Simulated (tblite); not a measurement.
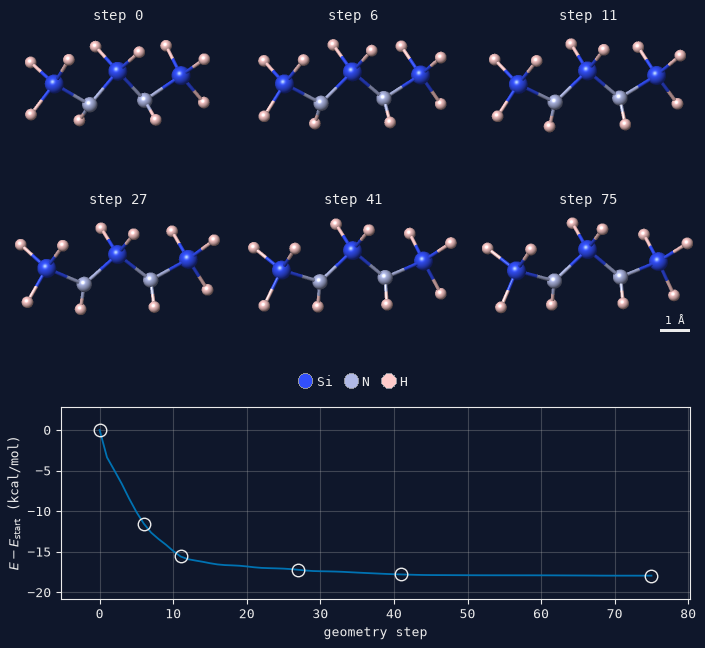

Frames of a relaxation of Si3N2H10, marked on the history of the run. The picture is a ball-and-stick view, seen at a tilt.

Theory: GFN2-xTB geometry optimisation, gas phase (tblite). 

Question: What happens along the run?

Answer: The largest moves after the best rigid fit, 0.60 Å, are those of H atoms. Largest moves by element: H 0.60 Å, N 0.35 Å, Si 0.31 Å. Near-neighbour distances that change, for instance: Si–Si 2.753 → 3.093 Å, N–Si 1.674 → 1.730 Å, H–Si 1.489 → 1.460 Å, N–Si 1.702 → 1.728 Å. Among the angles between lasting bonds that change: Si–N–Si 109.3° → 126.9°, Si–N–Si 109.6° → 126.8°, N–Si–N 96.8° → 104.9°. The energy falls by 17.9 kcal/mol in 75 geometry steps. From step 0 to 6: Si atoms move most (0.19 Å), energy −11.5 kcal/mol. From step 6 to 11: H atoms move most (0.20 Å), energy −4.05 kcal/mol. From step 11 to 27: H atoms move most (0.18 Å), energy −1.64 kcal/mol. From step 27 to 41: H atoms move most (0.16 Å), energy −0.57 kcal/mol. From step 41 to 75: H atoms move most (0.14 Å), energy −0.15 kcal/mol.

```
step  E − E(0), kcal/mol
   0                0.00
   1               -3.37
   2               -4.97
   3               -6.61
   4               -8.43
   5              -10.10
   6              -11.53
   7              -12.64
   8              -13.42
   9              -14.12
  10              -14.90
  13              -16.07
  17              -16.64
  20              -16.80
  24              -17.04
  27              -17.22
  31              -17.41
  34              -17.51
  37              -17.65
  41              -17.79
  44              -17.86
  48              -17.88
  51              -17.89
  54              -17.89
  58              -17.90
  61              -17.90
  65              -17.92
  68              -17.93
  72              -17.94
  75              -17.94
```

A run of the GFN2-xTB geometry optimisation behind this (15 atoms in its input) took 0.5 s on one thread of Arm Neoverse V1, with a peak memory of 0.18 GiB. The host was shared with other jobs, which can slow a run.
